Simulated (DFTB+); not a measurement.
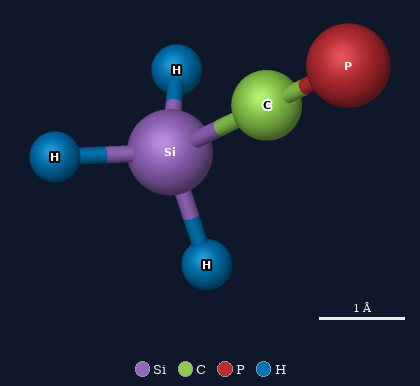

Figure 1. The input geometry (ball-and-stick view, seen at a tilt).

**Single-point calculation of CH$_{3}$PSi**

System: CH$_{3}$PSi.
Method: GFN2-xTB, R-SCC, dispersion built in (DFTB+ 25.1).

The geometry comes from this level: GFN2-xTB.

### The input (dftb_in.hsd)
```
Geometry = GenFormat {
  <<< "geo.gen"
}

Hamiltonian = xTB {
  Method = "GFN2-xTB"
  SCCTolerance = 1e-07
}

Options = {
  WriteResultsTag = Yes
}

ParserOptions = {
  ParserVersion = 14
}
```

### File geo.gen
```
6 C
Si C P H
   1  1     -0.390150      0.455330     -0.249090
   2  2      0.719980     -0.840150      0.459520
   3  3      1.658490     -1.935110      1.057730
   4  4     -1.575110     -0.211890     -0.794360
   5  4      0.346350      1.156750     -1.303760
   6  4     -0.759570      1.375070      0.829960
```

Launch command:
```bash
dftb+ > run.log
```

### The program's output
```
|  DFTB+ development version (commit: a23bfb2)

Reading input file 'dftb_in.hsd'
Parser version: 14

--------------------------------------------------------------------------------

Processed input in HSD format written to 'dftb_pin.hsd'

Starting initialization...
--------------------------------------------------------------------------------
OpenMP threads:              1
Chosen random seed:          242565338
Current stacksize:           unlimited
Mode:                        Static calculation
Self consistent charges:     Yes
SCC-tolerance:                 0.100000E-06
Max. scc iterations:                    100
Shell resolved Hubbard:      Yes
Spin polarisation:           No
Nr. of up electrons:             8.000000
Nr. of down electrons:           8.000000
Periodic boundaries:         No
Electronic solver:           Relatively robust
Mixer:                       Broyden mixer
Mixing parameter:                  0.200000
Nr. of chrg. vec. in memory:            100
Max. SCC-cycles:                        100
tblite library version:      0.3.0
-> parametrization:          GFN2-xTB
-> repulsion:                Yes
-> dispersion:               Yes
-> halogen bonding:          No
-> electrostatics:           Yes
   -> isotropic:             Yes
   -> anisotropic:           Yes
   -> third-order:           Yes
Electronic temperature:              0.950045E-03 H      0.258520E-01 eV
Initial charges:             Set automatically (system chrg:   0.000E+00)
Included shells:            Si:  s, p, d
                             C:  s, p
                             P:  s, p, d
                             H:  s
Extra options:
                             Mulliken analysis

--------------------------------------------------------------------------------

***  Geometry step: 0

 iSCC Total electronic   Diff electronic      SCC error
    1   -0.78625269E+01    0.00000000E+00    0.11217101E+01
    2   -0.79366992E+01   -0.78625269E+01    0.63980263E+00
    3   -0.79507913E+01   -0.74172236E-01    0.34557802E+00
    4   -0.79491111E+01   -0.14092109E-01    0.17145818E+00
    5   -0.79482298E+01    0.16801941E-02    0.65346811E-01
    6   -0.79486047E+01    0.88123487E-03    0.41658905E-01
    7   -0.79488678E+01   -0.37484416E-03    0.16299861E-01
    8   -0.79488634E+01   -0.26312433E-03    0.97732167E-02
    9   -0.79488976E+01    0.44477566E-05    0.55393754E-02
   10   -0.79489116E+01   -0.34245256E-04    0.20435379E-02
   11   -0.79489408E+01   -0.13966912E-04    0.24388642E-02
   12   -0.79489366E+01   -0.29237028E-04    0.94103731E-03
   13   -0.79489350E+01    0.41769665E-05    0.26463228E-03
   14   -0.79489349E+01    0.16047033E-05    0.93973851E-04
   15   -0.79489350E+01    0.15335817E-06    0.38196844E-04
   16   -0.79489350E+01   -0.13035197E-06    0.23026839E-05
   17   -0.79489350E+01    0.39076311E-07    0.13529744E-05
   18   -0.79489350E+01   -0.18295543E-08    0.22417194E-07

Total Energy:                       -7.8416913537 H         -213.3833 eV
Extrapolated to 0K:                 -7.8416913537 H         -213.3833 eV
Total Mermin free energy:           -7.8416913537 H         -213.3833 eV
Force related energy:               -7.8416913537 H         -213.3833 eV

--------------------------------------------------------------------------------
--------------------------------------------------------------------------------
SCC                                    +       0.01 ( 89.4%)       0.13 ( 99.2%)
--------------------------------------------------------------------------------
Missing                                +       0.00 ( 10.6%)       0.00 (  0.8%)
Total                                  =       0.01 (100.0%)       0.13 (100.0%)
--------------------------------------------------------------------------------
```

### File detailed.out
```
Fermi distribution function

Calculation with static geometry

********************************************************************************
 iSCC Total electronic   Diff electronic      SCC error
   18   -0.79489350E+01   -0.18295543E-08    0.22417194E-07
********************************************************************************

 Total charge:    -0.00000000

 Atomic gross charges (e)
 Atom           Charge
    1       0.44289208
    2      -0.14733762
    3       0.04468197
    4      -0.11340785
    5      -0.11338607
    6      -0.11344250

Nr. of electrons (up):     16.00000000
Atom populations (up)
 Atom       Population
    1       3.55710792
    2       4.14733762
    3       4.95531803
    4       1.11340785
    5       1.11338607
    6       1.11344250

l-shell populations (up)
 Atom Sh.   l       Population
    1   1   0       1.37297169
    1   2   1       1.91177483
    1   3   2       0.27236141
    2   1   0       1.25930358
    2   2   1       2.88803404
    3   1   0       1.85136949
    3   2   1       3.09389528
    3   3   2       0.01005326
    4   1   0       1.11340785
    5   1   0       1.11338607
    6   1   0       1.11344250

Orbital populations (up)
 Atom Sh.   l   m       Population  Label
    1   1   0   0       1.37297169  s
    1   2   1  -1       0.63131765  p_y
    1   2   1   0       0.64424749  p_z
    1   2   1   1       0.63620969  p_x
    1   3   2  -2       0.02526876  d_xy
    1   3   2  -1       0.05915758  d_yz
    1   3   2   0       0.08449249  d_z2
    1   3   2   1       0.03705069  d_xz
    1   3   2   2       0.06639190  d_x2-y2
    2   1   0   0       1.25930358  s
    2   2   1  -1       0.95982421  p_y
    2   2   1   0       0.96603180  p_z
    2   2   1   1       0.96217804  p_x
    3   1   0   0       1.85136949  s
    3   2   1  -1       1.04944622  p_y
    3   2   1   0       1.01000245  p_z
    3   2   1   1       1.03444660  p_x
    3   3   2  -2       0.00103233  d_xy
    3   3   2  -1       0.00156857  d_yz
    3   3   2   0       0.00208328  d_z2
    3   3   2   1       0.00106641  d_xz
    3   3   2   2       0.00430267  d_x2-y2
    4   1   0   0       1.11340785  s
    5   1   0   0       1.11338607  s
    6   1   0   0       1.11344250  s

Fermi level:                        -0.3275885478 H           -8.9141 eV
Band energy:                        -7.8255595042 H         -212.9443 eV
TS:                                  0.0000000000 H            0.0000 eV
Band free energy (E-TS):            -7.8255595042 H         -212.9443 eV
Extrapolated E(0K):                 -7.8255595042 H         -212.9443 eV
Input / Output electrons (q):     16.0000000000     16.0000000000

Energy H0:                          -7.9651308182 H         -216.7422 eV
Energy SCC:                          0.0161958531 H            0.4407 eV
Total Electronic energy:            -7.9489349650 H         -216.3015 eV
Repulsive energy:                    0.1110209101 H            3.0210 eV
Total energy:                       -7.8416913537 H         -213.3833 eV
Extrapolated to 0:                  -7.8416913537 H         -213.3833 eV
Total Mermin free energy:           -7.8416913537 H         -213.3833 eV
Force related energy:               -7.8416913537 H         -213.3833 eV

Non-constrained calculation

SCC converged

Dipole moment:   -0.24591411    0.28727940   -0.15775298 au
Dipole moment:   -0.62505136    0.73019146   -0.40096810 Debye
```

### File band.out
```
 KPT            1  SPIN            1  KWEIGHT    1.0000000000000000
     1    -19.3920  2.00000
     2    -17.5950  2.00000
     3    -13.4704  2.00000
     4    -11.7038  2.00000
     5    -11.7031  2.00000
     6    -11.2271  2.00000
     7    -10.6904  2.00000
     8    -10.6903  2.00000
     9     -7.1380  0.00000
    10     -7.1379  0.00000
    11     -4.9811  0.00000
    12     -4.2479  0.00000
    13     -4.2461  0.00000
    14     -2.1288  0.00000
    15     -1.7128  0.00000
    16     -1.7122  0.00000
    17      0.0963  0.00000
    18      0.0963  0.00000
    19      4.5509  0.00000
    20      4.5512  0.00000
    21      9.7448  0.00000
    22     17.8377  0.00000
    23     18.3427  0.00000
    24     18.3482  0.00000
    25     32.1679  0.00000
```

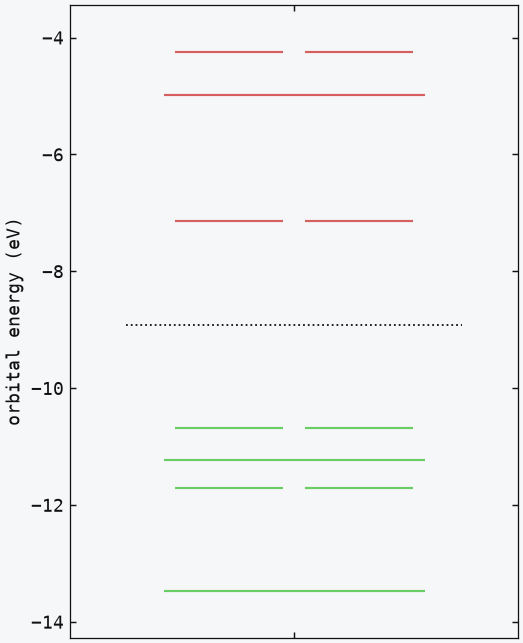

Figure 2. Orbital energies near the frontier; the dotted line parts filled from empty levels, and levels within 0.02 eV of each other stand side by side. Highest filled −10.69 eV, lowest empty −7.14 eV, 3.55 eV apart.

### Results in brief

- outcome: converged
- Mermin free energy: −7.841691 hartree
- basis functions: 25
- HOMO: −10.69 eV
- LUMO: −7.14 eV
- dipole moment: 1.04 D
- hardware: 1 thread of AMD EPYC (Zen 3), 32 GiB of memory available, shared host
- peak memory: 0.071 GiB

Settings noted for this run: scf_conv.

Timing: the DFTB+ run behind this (6 atoms in its input) needed 0.16 s (wall time) on one thread of AMD EPYC 7R43 (Zen 3). The machine was shared, so the time is rough.
